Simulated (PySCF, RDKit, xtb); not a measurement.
# Solving C2H4B+, step by step, part 3 of 4

Only the formula C2H4B+ is given (charge +1). Aim: find the structure of lowest free energy at 400 K, then its properties.

xtb, the unnamed code and PySCF; isolated molecules. Earlier steps stand in the parts before.

## (7) Are they minima? Harmonic frequencies

The lowest few in one piece go on as finalists (c833a drops out). Harmonic vibrations at PBE0-D3(BJ)/pcseg-1 test each finalist and give the zero-point energy and the thermal terms. The first, c040a:

The input, calc.py:

```python
# [BH+]C=C
from pyscf import gto, dft, symm
from pyscf.hessian import thermo

mol = gto.M(
    atom='''
C   -0.142069   0.130377  -0.420576
C    0.494327   0.934292   0.473171
B   -0.430243  -1.249206  -0.100875
H   -0.661683  -2.375905   0.169790
H   -0.446001   0.521980  -1.399744
H    0.709620   1.976324   0.227103
H    0.815258   0.589702   1.458086
''',
    spin=0,
    max_memory=3720,
    basis='pcseg-1',
    verbose=3,
    charge=1,
)

mf = dft.RKS(mol)
mf.xc = 'pbe0'
mf = mf.density_fit(auxbasis='def2-universal-jkfit')
mf.disp = 'd3bj'
mf.grids.level = 3
mf.conv_tol = 1e-09
mf.max_cycle = 100
mf.kernel()
if not mf.converged:
    mf = mf.newton().run(mf.mo_coeff, mf.mo_occ)

e_final = mf.e_tot
print('E(%s) = %.9f' % ('PBE0', e_final))
hess = mf.Hessian().kernel()
modes = thermo.harmonic_analysis(mol, hess)
thermo.dump_normal_mode(mol, modes)
symm.geom.TOLERANCE = 1e-3  # for the symmetry number
th = thermo.thermo(mf, modes['freq_au'], 400.0, 101325)
thermo.dump_thermo(mol, th)
```

Started as:

```
$ OMP_NUM_THREADS=2 python calc.py
```

What it wrote:

```text
converged SCF energy = -102.934896793913
E(PBE0) = -102.934896794

WARN: DFTD3 does not support analytical Hessian, using finite difference

WARN: Mole.unit (angstrom) is changed to Bohr

Mode                                 0                   1                   2
Irrep
Freq [cm^-1]                      196.9917            391.7470            792.8136
Reduced mass [au]                   2.1119              1.2487              1.4055
Force const [Dyne/A]                0.0483              0.1129              0.5205
Char temp [K]                     283.4273            563.6368           1140.6822
Normal mode                   x     y     z       x     y     z       x     y     z
       0   C                 0.04 -0.05  0.13    0.11 -0.03 -0.05    0.01 -0.01  0.03
       1   C                 0.03  0.12 -0.02   -0.03  0.01  0.01    0.02  0.02  0.03
       2   B                -0.05 -0.08 -0.07   -0.02  0.01  0.01   -0.07 -0.05 -0.13
       3   H                -0.23 -0.13 -0.44   -0.36  0.11  0.16    0.31  0.05  0.66
       4   H                -0.01 -0.14  0.09   -0.26  0.08  0.11    0.10  0.20  0.10
       5   H                -0.06  0.09 -0.20   -0.54  0.17  0.23   -0.08 -0.00 -0.17
       6   H                 0.09  0.27  0.01    0.35 -0.11 -0.15    0.09  0.21  0.07
Mode                                 3                   4                   5
Irrep
Freq [cm^-1]                      794.3460            958.5046           1005.3331
Reduced mass [au]                   1.4980              1.0783              1.2989
Force const [Dyne/A]                0.5569              0.5837              0.7735
Char temp [K]                    1142.8870           1379.0747           1446.4504
Normal mode                   x     y     z       x     y     z       x     y     z
       0   C                 0.08 -0.03 -0.04    0.07 -0.02 -0.03    0.01  0.01  0.01
       1   C                -0.01  0.00  0.00   -0.00  0.00  0.00    0.02  0.11 -0.02
       2   B                -0.13  0.04  0.06    0.01 -0.00 -0.01   -0.04 -0.08 -0.03
       3   H                 0.68 -0.21 -0.30   -0.08  0.03  0.04    0.07 -0.06  0.21
       4   H                -0.10  0.03  0.04   -0.67  0.21  0.29   -0.13 -0.31 -0.09
       5   H                -0.11  0.04  0.05    0.26 -0.08 -0.11    0.28  0.19  0.50
       6   H                 0.05 -0.02 -0.02   -0.43  0.13  0.19   -0.18 -0.40 -0.14
Mode                                 6                   7                   8
Irrep
Freq [cm^-1]                     1101.7970           1135.6797           1290.7661
Reduced mass [au]                   1.3528              1.8177              1.7349
Force const [Dyne/A]                0.9676              1.3813              1.7031
Char temp [K]                    1585.2406           1633.9903           1857.1250
Normal mode                   x     y     z       x     y     z       x     y     z
       0   C                -0.04  0.01  0.02    0.02 -0.06  0.08   -0.03  0.06 -0.12
       1   C                 0.13 -0.04 -0.06   -0.01 -0.04 -0.00    0.05  0.01  0.12
       2   B                -0.00  0.00  0.00    0.02  0.16 -0.08   -0.02 -0.06  0.01
       3   H                 0.02 -0.01 -0.01    0.11  0.22  0.10   -0.02 -0.08  0.01
       4   H                 0.06 -0.02 -0.02   -0.22 -0.60 -0.07   -0.25 -0.42 -0.27
       5   H                -0.55  0.17  0.24   -0.07 -0.07 -0.11   -0.01 -0.00 -0.02
       6   H                -0.50  0.16  0.22   -0.01 -0.04 -0.00    0.21  0.37  0.21
Mode                                 9                  10                  11
Irrep
Freq [cm^-1]                     1470.5422           1633.0367           2892.9707
Reduced mass [au]                   1.3625              3.6111              1.1246
Force const [Dyne/A]                1.7359              5.6740              5.5455
Char temp [K]                    2115.7828           2349.5763           4162.3407
Normal mode                   x     y     z       x     y     z       x     y     z
       0   C                 0.05  0.13  0.02   -0.08 -0.15 -0.08    0.00  0.01 -0.00
       1   C                 0.01 -0.00  0.03    0.08  0.11  0.10   -0.00 -0.00 -0.00
       2   B                -0.01 -0.06  0.01    0.01  0.05 -0.00   -0.02 -0.10  0.02
       3   H                -0.01 -0.10  0.03   -0.00  0.08 -0.06    0.18  0.89 -0.21
       4   H                -0.06 -0.13 -0.05    0.04  0.13 -0.01   -0.01  0.01 -0.02
       5   H                -0.27 -0.10 -0.56   -0.08  0.08 -0.24   -0.00 -0.00  0.00
       6   H                -0.19 -0.48 -0.09   -0.09 -0.32  0.02   -0.00  0.00 -0.00
Mode                                12                  13                  14
Irrep
Freq [cm^-1]                     3143.5915           3170.9608           3279.0712
Reduced mass [au]                   1.0861              1.0641              1.1215
Force const [Dyne/A]                6.3236              6.3042              7.1049
Char temp [K]                    4522.9283           4562.3066           4717.8534
Normal mode                   x     y     z       x     y     z       x     y     z
       0   C                -0.02  0.03 -0.07    0.01  0.00  0.01   -0.00  0.00 -0.00
       1   C                -0.00 -0.00 -0.00   -0.03 -0.04 -0.04   -0.01  0.07 -0.06
       2   B                -0.00 -0.00 -0.00   -0.00 -0.00 -0.00   -0.00 -0.00 -0.00
       3   H                 0.00  0.02 -0.01    0.00  0.00 -0.00    0.00  0.00  0.00
       4   H                 0.25 -0.36  0.84   -0.03  0.04 -0.10    0.01 -0.01  0.03
       5   H                 0.02  0.11 -0.03    0.13  0.64 -0.16   -0.13 -0.64  0.15
       6   H                 0.02 -0.02  0.06    0.20 -0.22  0.62    0.19 -0.21  0.59
temperature 400.0000 [K]
pressure 101325.00 [Pa]
Rotational constants [GHz] 58.05622 11.17460 9.37090
Symmetry number 1
Zero-point energy (ZPE) 0.05299 [Eh]   139114.642 [J/mol]
                           tot       elec      trans        rot        vib
Entropy [J/mol/K]       280.140      0.000    160.501     93.607     26.032
Cv [J/mol/K]             64.022      0.000     12.472     12.472     39.078
Cp [J/mol/K]             72.336      0.000     20.786     12.472     39.078
Internal energy [J/mol]                      4988.676   4988.676 145569.443
Internal energy [Eh]   -102.87565  -102.93490
Enthalpy [J/mol]                             8314.460   4988.676 145569.443
Enthalpy [Eh]          -102.87439
Gibbs free energy [J/mol]                  -55886.116 -32453.989 135156.503
Gibbs free energy [Eh] -102.91707
```

Wall time 65 s (2 threads of Intel Xeon at 2.50GHz (Skylake/Cascade Lake), shared host); peak memory 0.86 GiB.

## (8) Thermal terms of the finalists

At 400 K and 1 atm, ideal gas, rigid rotor and harmonic oscillator:

```csv
label,SMILES,spin,point group,lowest mode (cm⁻¹),zero-point (kcal/mol),G − E (kcal/mol)
c040a,[BH+]C=C,singlet,Cs,197,33.2,11.2
c035a,B1[CH+]C1,singlet,Cs,359,32.7,11.0
c145a,[BH2-]1[CH+][CH+]1,singlet,C2v,326,31.0,9.8
```

## (9) The final energy

Single points at CCSD(T)/def2-TZVP on the refined geometries decide the order.

c040a, CCSD(T)/def2-TZVP:

The input, job.py:

```python
from pyscf import gto, cc

mol = gto.Mole()
mol.atom = '''
C     -2.052179     0.535823    -1.365299
C     -1.415783     1.339738    -0.471552
B     -2.340353    -0.843760    -1.045598
H     -2.571793    -1.970459    -0.774933
H     -2.356111     0.927426    -2.344467
H     -1.200490     2.381770    -0.717620
H     -1.094852     0.995148     0.513363
'''
mol.charge = 1
mol.basis = 'def2-tzvp'
mol.max_memory = 3720
mol.verbose = 3
mol.build()

myscf = mol.RHF()
myscf.max_cycle = 100
myscf.conv_tol = 1e-09
myscf.kernel()
if not myscf.converged:
    myscf = myscf.newton().run(myscf.mo_coeff, myscf.mo_occ)

mycc = cc.CCSD(myscf, frozen=3)
mycc.kernel()
e_t = mycc.ccsd_t()
e_final = mycc.e_tot + e_t
print('E = %.10f Eh' % e_final)
```

Started as:

```
$ OMP_NUM_THREADS=2 python job.py
```

What it wrote:

```text
converged SCF energy = -102.453571354869
E(CCSD) = -102.85526808517  E_corr = -0.4016967303009124
CCSD(T) correction = -0.0180794967745037
E = -102.8733475819 Eh
```

It took 58 s on 2 threads of Intel Xeon at 2.50GHz (Skylake/Cascade Lake), shared host; peak memory 1 GiB.

## (10) c035a at CCSD(T)/def2-TZVP

The input, mol.xyz:

```xyz
7
C2H4B
C     -2.394707     0.750274    -1.576761
C     -1.640042     1.111216    -0.524311
B     -1.954931    -0.486330    -1.003470
H     -1.681551    -1.582839    -0.656323
H     -2.943967     1.318913    -2.320110
H     -1.346106     2.075504    -0.091836
H     -1.165219     0.283087     0.108855
```

The input, input.py:

```python
# B1[CH+]C1
from pyscf import gto, cc

system = gto.Mole()
system.atom = 'mol.xyz'
system.verbose = 3
system.max_memory = 3720
system.basis = 'def2-tzvp'
system.charge = 1
system.build()

myscf = system.RHF()
myscf.conv_tol = 1e-09
myscf.max_cycle = 100
myscf.kernel()
if not myscf.converged:
    myscf = myscf.newton().run(myscf.mo_coeff, myscf.mo_occ)

mycc = cc.CCSD(myscf, frozen=3)
mycc.kernel()
e_t = mycc.ccsd_t()
e_tot = mycc.e_tot + e_t
print('E(%s) = %.9f' % ('CCSD(T)', e_tot))
```

Started as:

```
$ OMP_NUM_THREADS=2 python input.py
```

What it wrote:

```text
converged SCF energy = -102.439922733412
E(CCSD) = -102.8522924543148  E_corr = -0.4123697209027891
CCSD(T) correction = -0.0191263368709069
E(CCSD(T)) = -102.871418791
```

It took 59 s on 2 threads of Intel Xeon at 2.50GHz (Skylake/Cascade Lake), shared host; peak memory 1 GiB.

## (11) The ranking

Energies in kcal/mol from c040a; G adds the thermal terms to the CCSD(T)/def2-TZVP energy. The columns left of the relaxed level are at the tight-binding geometries.

```csv
label,SMILES,spin,GFN2-xTB,HF/STO-3G,r2SCAN-D4/def2-SVP,PBE0-D3(BJ)/pcseg-1,HF/def2-TZVP,MP2/def2-TZVP,CCSD(T)/def2-TZVP,G,share at equilibrium,T1
c040a,[BH+]C=C,singlet,0.0,0.0,0.0,0.0,0.0,0.0,0.0,0.0,79.4 %,0.016
c035a,B1[CH+]C1,singlet,-0.6,19.3,-2.2,0.7,8.6,-1.1,1.2,1.1,20.6 %,0.011
c145a,[BH2-]1[CH+][CH+]1,singlet,-0.6,32.1,11.6,15.7,28.2,13.5,16.1,14.6,< 0.1 %,0.012
```

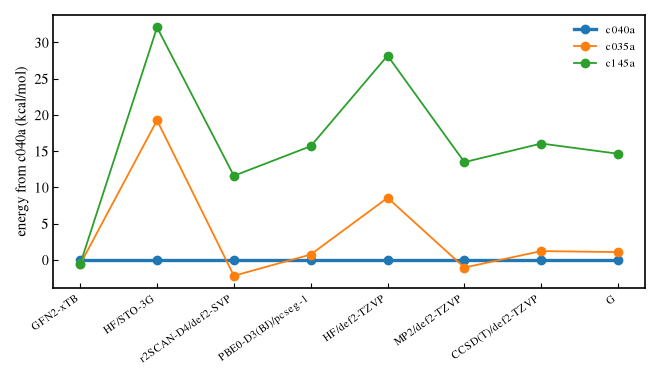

The finalists at each level, measured from c040a.

Lowest found: c040a, `[BH+]C=C`, a singlet of point group Cs. Bond lengths: C1–C2 1.360 Å, C1–B3 1.445 Å, B3–H4 1.182 Å, C1–H5 1.097 Å, C2–H6 1.092 Å, C2–H7 1.092 Å. Angles: C2–C1–B3 120.8°, C1–C2–H6 120.5°, C1–C2–H7 122.9°, C2–C1–H5 120.3°, B3–C1–H5 118.9°, C1–B3–H4 179.5°, H6–C2–H7 116.5°.

```xyz
7

C    -2.0522    0.5358   -1.3653
C    -1.4158    1.3397   -0.4716
B    -2.3404   -0.8438   -1.0456
H    -2.5718   -1.9705   -0.7749
H    -2.3561    0.9274   -2.3445
H    -1.2005    2.3818   -0.7176
H    -1.0949    0.9951    0.5134
```

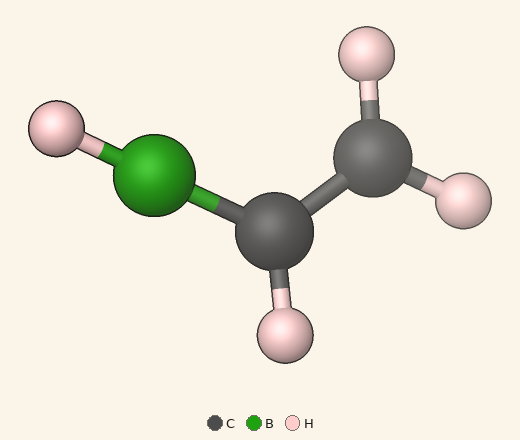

The lowest structure found, seen from a chosen angle (carbon dark grey, boron green, hydrogen pink).

## (12) Density, orbitals and dipole (PBE0/def2-TZVPD)

The input, run.py:

```python
import pyscf.grad
from pyscf import gto, dft

system = gto.M(
    atom=[
    ('C', (-2.052179, 0.535823, -1.365299)),
    ('C', (-1.415783, 1.339738, -0.471552)),
    ('B', (-2.340353, -0.843760, -1.045598)),
    ('H', (-2.571793, -1.970459, -0.774933)),
    ('H', (-2.356111, 0.927426, -2.344467)),
    ('H', (-1.200490, 2.381770, -0.717620)),
    ('H', (-1.094852, 0.995148, 0.513363)),
],
    charge=1,
    verbose=3,
    basis='def2-tzvpd',
    max_memory=3720,
    spin=0,
)

mf = dft.RKS(system)
mf.xc = 'pbe0'
mf = mf.density_fit(auxbasis='def2-universal-jkfit')
mf.max_cycle = 100
mf.grids.level = 3
mf.conv_tol = 1e-09
mf.kernel()
if not mf.converged:
    mf = mf.newton().run(mf.mo_coeff, mf.mo_occ)

e_final = mf.e_tot
print(f'total energy: {e_final:.8f} hartree')
grad = mf.Gradients().kernel()
mf.analyze()
```

Started as:

```
$ OMP_NUM_THREADS=2 python run.py
```

What it wrote:

```text
converged SCF energy = -102.989871502659
total energy: -102.98987150 hartree
--------------- DFRKS gradients ---------------
         x                y                z
0 C     0.0005122114    -0.0010401262     0.0019263696
1 C    -0.0001797010     0.0002202271    -0.0005769053
2 B    -0.0006790246    -0.0000455451    -0.0015480715
3 H    -0.0006227649    -0.0030995706     0.0007891025
4 H    -0.0011067503     0.0010346646    -0.0032805792
5 H     0.0007244546     0.0037149331    -0.0009690838
6 H     0.0013479765    -0.0007702872     0.0036527378
----------------------------------------------
**** MO energy ****
MO #1   energy= -10.5113264071919  occ= 2
MO #2   energy= -10.4715519258769  occ= 2
MO #3   energy= -7.13286065025051  occ= 2
MO #4   energy= -1.05030308820433  occ= 2
MO #5   energy= -0.866717689986075 occ= 2
MO #6   energy= -0.759543357232761 occ= 2
MO #7   energy= -0.716050597774114 occ= 2
MO #8   energy= -0.686080786343322 occ= 2
MO #9   energy= -0.614082792531864 occ= 2
MO #10  energy= -0.5613952978001   occ= 2
MO #11  energy= -0.335645951912499 occ= 0
MO #12  energy= -0.313803773104201 occ= 0
MO #13  energy= -0.19059640585758  occ= 0
MO #14  energy= -0.149631019966002 occ= 0
MO #15  energy= -0.119759833537095 occ= 0
MO #16  energy= -0.116179686511095 occ= 0
MO #17  energy= -0.102320550756977 occ= 0
MO #18  energy= -0.0683824553794394 occ= 0
MO #19  energy= -0.0602080640381083 occ= 0
MO #20  energy= -0.0436674860759438 occ= 0
MO #21  energy= -0.0342781793334194 occ= 0
MO #22  energy= -0.0318295664095031 occ= 0
MO #23  energy= -0.0262362602757092 occ= 0
MO #24  energy= -0.0173525855781422 occ= 0
MO #25  energy= 0.00781934137433491 occ= 0
MO #26  energy= 0.0200210889491538 occ= 0
MO #27  energy= 0.0230002706519194 occ= 0
MO #28  energy= 0.0275073077748758 occ= 0
MO #29  energy= 0.0342356646915231 occ= 0
MO #30  energy= 0.0593759843651695 occ= 0
MO #31  energy= 0.0655655141308572 occ= 0
MO #32  energy= 0.0896441704013896 occ= 0
MO #33  energy= 0.0906297674476929 occ= 0
MO #34  energy= 0.0987645949371548 occ= 0
MO #35  energy= 0.111352530395155  occ= 0
MO #36  energy= 0.132597548644808  occ= 0
MO #37  energy= 0.151227146037072  occ= 0
MO #38  energy= 0.151423556349174  occ= 0
MO #39  energy= 0.162210656970089  occ= 0
MO #40  energy= 0.166719754355208  occ= 0
MO #41  energy= 0.182707531867891  occ= 0
MO #42  energy= 0.189106839298235  occ= 0
MO #43  energy= 0.210144663790412  occ= 0
MO #44  energy= 0.212111209871609  occ= 0
MO #45  energy= 0.217189983088635  occ= 0
MO #46  energy= 0.229225352925912  occ= 0
MO #47  energy= 0.238472514327567  occ= 0
MO #48  energy= 0.259826853762413  occ= 0
MO #49  energy= 0.261224329340292  occ= 0
MO #50  energy= 0.275935741831937  occ= 0
MO #51  energy= 0.299264413477366  occ= 0
MO #52  energy= 0.308290360259047  occ= 0
MO #53  energy= 0.316984548095643  occ= 0
MO #54  energy= 0.32720573388452   occ= 0
MO #55  energy= 0.357046533132289  occ= 0
MO #56  energy= 0.360885742664464  occ= 0
MO #57  energy= 0.366635969508437  occ= 0
MO #58  energy= 0.386090854250774  occ= 0
MO #59  energy= 0.403187580159718  occ= 0
MO #60  energy= 0.442683211148513  occ= 0
MO #61  energy= 0.474669311085322  occ= 0
MO #62  energy= 0.47947843399821   occ= 0
MO #63  energy= 0.495790054572001  occ= 0
MO #64  energy= 0.517794506046799  occ= 0
MO #65  energy= 0.531570061447182  occ= 0
MO #66  energy= 0.554822167063412  occ= 0
MO #67  energy= 0.55726925476841   occ= 0
MO #68  energy= 0.607867264485534  occ= 0
MO #69  energy= 0.620765925338128  occ= 0
MO #70  energy= 0.626159435202923  occ= 0
MO #71  energy= 0.654103709699598  occ= 0
MO #72  energy= 0.792082592120686  occ= 0
MO #73  energy= 0.833898588879003  occ= 0
MO #74  energy= 0.845268326720665  occ= 0
MO #75  energy= 0.895129506633842  occ= 0
MO #76  energy= 0.902410507828064  occ= 0
MO #77  energy= 0.930920159337254  occ= 0
MO #78  energy= 0.951086000453607  occ= 0
MO #79  energy= 0.971189443830276  occ= 0
MO #80  energy= 1.01846170972836   occ= 0
MO #81  energy= 1.04000183044348   occ= 0
MO #82  energy= 1.11390304011898   occ= 0
MO #83  energy= 1.17989816057412   occ= 0
MO #84  energy= 1.23561239009526   occ= 0
MO #85  energy= 1.36691340518007   occ= 0
MO #86  energy= 1.42099634723638   occ= 0
MO #87  energy= 1.46341481068752   occ= 0
MO #88  energy= 1.48382320615436   occ= 0
MO #89  energy= 1.535494438008     occ= 0
MO #90  energy= 1.5401197207919    occ= 0
MO #91  energy= 1.58849994168363   occ= 0
MO #92  energy= 1.58978228854335   occ= 0
MO #93  energy= 1.60584172041823   occ= 0
MO #94  energy= 1.62318973073906   occ= 0
MO #95  energy= 1.65585483156423   occ= 0
MO #96  energy= 1.66914703577448   occ= 0
MO #97  energy= 1.67309705319157   occ= 0
MO #98  energy= 1.6911892793923    occ= 0
MO #99  energy= 1.69911045043648   occ= 0
MO #100 energy= 1.73073877137656   occ= 0
MO #101 energy= 1.7669954304261    occ= 0
MO #102 energy= 1.82821415263584   occ= 0
MO #103 energy= 1.86981692313196   occ= 0
MO #104 energy= 1.87918291773794   occ= 0
MO #105 energy= 2.01397130448535   occ= 0
MO #106 energy= 2.02955014325158   occ= 0
MO #107 energy= 2.13488499947902   occ= 0
MO #108 energy= 2.20751177616856   occ= 0
MO #109 energy= 2.22339567268045   occ= 0
MO #110 energy= 2.29673866529878   occ= 0
MO #111 energy= 2.29920702317049   occ= 0
MO #112 energy= 2.39325191106006   occ= 0
MO #113 energy= 2.41568872127807   occ= 0
MO #114 energy= 2.45631332847624   occ= 0
MO #115 energy= 2.45950544823585   occ= 0
MO #116 energy= 2.59793186612988   occ= 0
MO #117 energy= 2.64857869989823   occ= 0
MO #118 energy= 2.71418751906987   occ= 0
MO #119 energy= 2.7350780585243    occ= 0
MO #120 energy= 2.79094302471997   occ= 0
MO #121 energy= 2.7981410966437    occ= 0
MO #122 energy= 2.87130352784142   occ= 0
MO #123 energy= 2.91761954790814   occ= 0
MO #124 energy= 2.94572852439812   occ= 0
MO #125 energy= 2.96755762878483   occ= 0
MO #126 energy= 2.99938596008225   occ= 0
MO #127 energy= 3.09530414790106   occ= 0
MO #128 energy= 3.11024169827645   occ= 0
MO #129 energy= 3.23044358049834   occ= 0
MO #130 energy= 3.25798964253176   occ= 0
MO #131 energy= 3.26144866924194   occ= 0
MO #132 energy= 3.36533393624936   occ= 0
MO #133 energy= 3.38298399786029   occ= 0
MO #134 energy= 3.54240681549006   occ= 0
MO #135 energy= 3.66283534133804   occ= 0
MO #136 energy= 3.78507816210161   occ= 0
MO #137 energy= 3.87445301376102   occ= 0
MO #138 energy= 3.9769637986902    occ= 0
MO #139 energy= 4.09629053610398   occ= 0
MO #140 energy= 4.13865950467047   occ= 0
MO #141 energy= 4.31642510567817   occ= 0
MO #142 energy= 4.43069321161852   occ= 0
MO #143 energy= 4.46890345158958   occ= 0
MO #144 energy= 4.76760785371184   occ= 0
MO #145 energy= 14.4844978230808   occ= 0
MO #146 energy= 22.1813896234867   occ= 0
MO #147 energy= 22.6973691685951   occ= 0
 ** Mulliken atomic charges  **
charge of    0C =     -0.24598
charge of    1C =      0.00172
charge of    2B =      0.52366
charge of    3H =      0.13526
charge of    4H =      0.21245
charge of    5H =      0.19536
charge of    6H =      0.17755

WARN: System has nonzero charge 1; the dipole moment is origin-dependent.
Location of origin: [0. 0. 0.]

Dipole moment(X, Y, Z, Debye): -9.61501,  0.24878, -4.34061
```

It took 28 s on 2 threads of Intel Xeon at 2.50GHz (Skylake/Cascade Lake), shared host; peak memory 1.3 GiB.

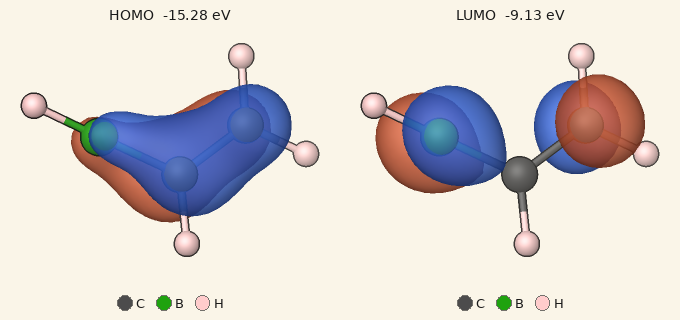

Frontier orbitals of this run, surfaces at ±0.2 Å^-3/2.

## (13) Frequencies after a tight-binding relaxation (GFN2-xTB)

The input, start.xyz:

```xyz
7
c040a
C     -2.052179     0.535823    -1.365299
C     -1.415783     1.339738    -0.471552
B     -2.340353    -0.843760    -1.045598
H     -2.571793    -1.970459    -0.774933
H     -2.356111     0.927426    -2.344467
H     -1.200490     2.381770    -0.717620
H     -1.094852     0.995148     0.513363
```

Started as:

```
$ xtb start.xyz --gfn 2 --ohess tight --chrg 1
```

What it wrote, cut to the lines that bear on the results:

```text
[...]
         ::                     SUMMARY                     ::
         :::::::::::::::::::::::::::::::::::::::::::::::::::::
         :: total energy              -6.987443574463 Eh    ::
         :: gradient norm              0.000283979312 Eh/a0 ::
         :: HOMO-LUMO gap              2.578244578165 eV    ::
         ::.................................................::
         :: SCC energy                -7.126998449142 Eh    ::
         :: -> isotropic ES            0.127371916390 Eh    ::
         :: -> anisotropic ES         -0.017231826067 Eh    ::
         :: -> anisotropic XC          0.007020601960 Eh    ::
         :: -> dispersion             -0.001792680265 Eh    ::
         :: repulsion energy           0.139554874679 Eh    ::
         :: add. restraining           0.000000000000 Eh    ::
         :: total charge               1.000000000000 e     ::
         :::::::::::::::::::::::::::::::::::::::::::::::::::::
[...]
          | TOTAL ENERGY               -6.987443574466 Eh   |
          | TOTAL ENTHALPY             -6.933653769276 Eh   |
          | TOTAL FREE ENERGY          -6.963488779088 Eh   |
          | GRADIENT NORM               0.000284229207 Eh/α |
[...]
```

Hardware: 2 threads of Intel Xeon at 2.50GHz (Skylake/Cascade Lake), shared host.

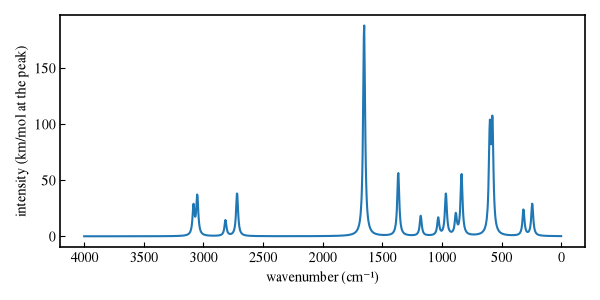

Harmonic infrared spectrum, unscaled, lines broadened by 10 cm⁻¹.

(Continued in part 4 of 4.)
